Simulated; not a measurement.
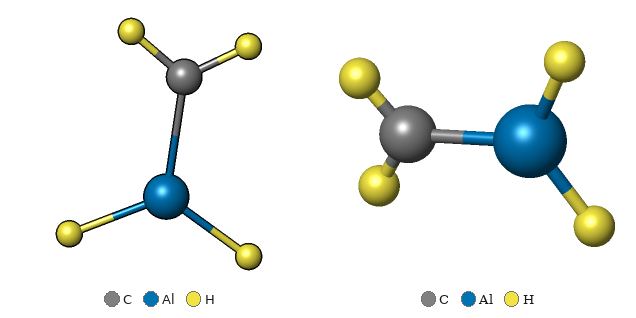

Two views of one molecule.

Charge 0, doublet. The computed structure is the end point of a PBE0-D4/def2-TZVP optimisation. No frequency run is at hand to confirm it as a minimum.

Which formula does it have?

Answer. CH₄Al, 6 atoms: 1 carbon, 4 hydrogen and 1 aluminium.

How many bonds of each kind are drawn?

Answer. 2 C–H, 2 Al–H, 1 C–Al.

Give the symmetry (Schoenflies symbol).

Answer. C2v.

The parts below concern this one geometry. Atoms keep their numbers from picture to picture.

## Geometry

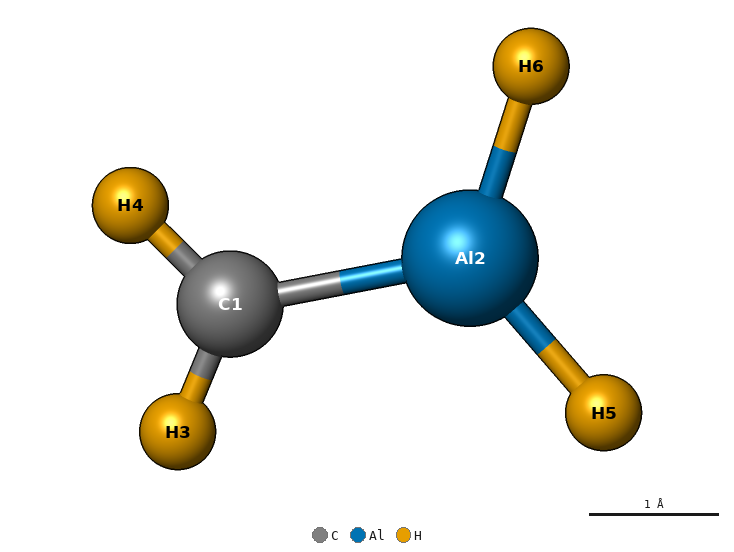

The atoms are numbered. No frequency run is at hand to confirm it as a minimum.

Describe the coordination of atom 2.

Answer. Al2 has 3 neighbours (C1 at 1.92, H5 at 1.59, H6 at 1.59 Å); the arrangement is trigonal planar.

What is the geometry at C1?

Answer. C1 has 3 neighbours (Al2 at 1.92, H3 at 1.09, H4 at 1.09 Å); the arrangement is trigonal planar.

## Dipole moment

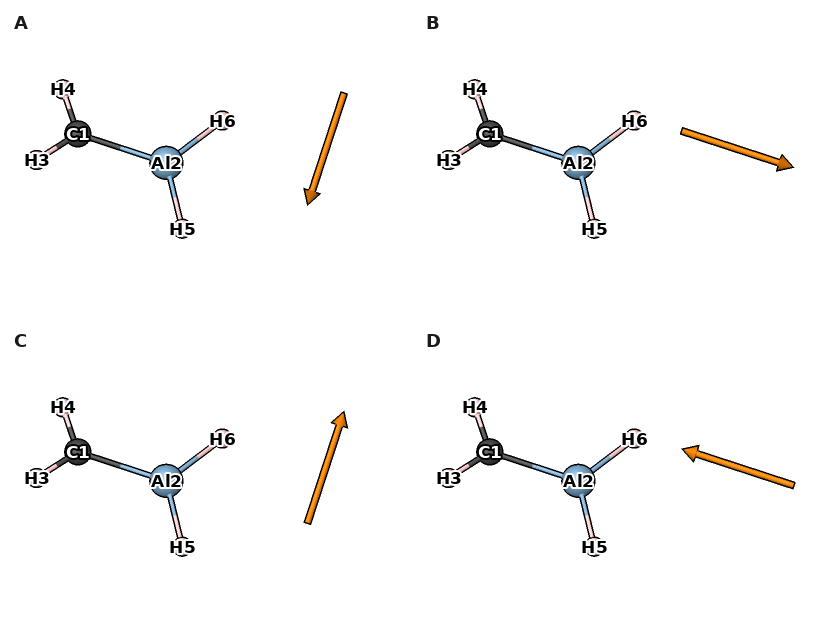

The same molecule four times, each with an arrow. No frequency run is at hand to confirm it as a minimum. Method: UKS PBE0-D4/def2-TZVP.

Which arrow points along the dipole moment, from the negative to the positive end?

Answer. D. The dipole moment is 0.93 D; it points from the side of H5, H6 to the side of H3, H4 (the outermost atoms at the two ends).

## Electronic properties

No frequency run is at hand to confirm it as a minimum. Level of theory: UHF-CCSD(T), frozen core/def2-TZVPP.

What does the calculation give?

- ⟨S²⟩ of the determinant: 0.759
- T1 diagnostic: 0.011

## Charges

The questions are on Mulliken charges. No frequency run is at hand to confirm it as a minimum. Method: UKS PBE0-D4/def2-TZVP.

Which atom carries the highest charge (most positive or least negative)?

Answer. Al2 (0.38 e).

And the lowest?

Answer. C1 (−0.46 e).

List the Mulliken charges.

```csv
atom,value (e)
C1,−0.46
Al2,0.38
H3,0.15
H4,0.15
H5,−0.10
H6,−0.10
```

Mulliken values depend strongly on the basis set and can even reverse the polarity of a bond.

Wall times with 6 atoms in the input: CCSD(T)/def2-TZVPP, 12 s; PBE0-D4/def2-TZVP relaxation, 18 s. They ran on 2 threads of Arm Neoverse V2. Launch command: `dft run in.yaml --threads 2 --pin off --events-out ev --progress --plain --max-ram 4352MiB`. This isn't a like-for-like benchmark. The hosts were shared, and the program was a development build.
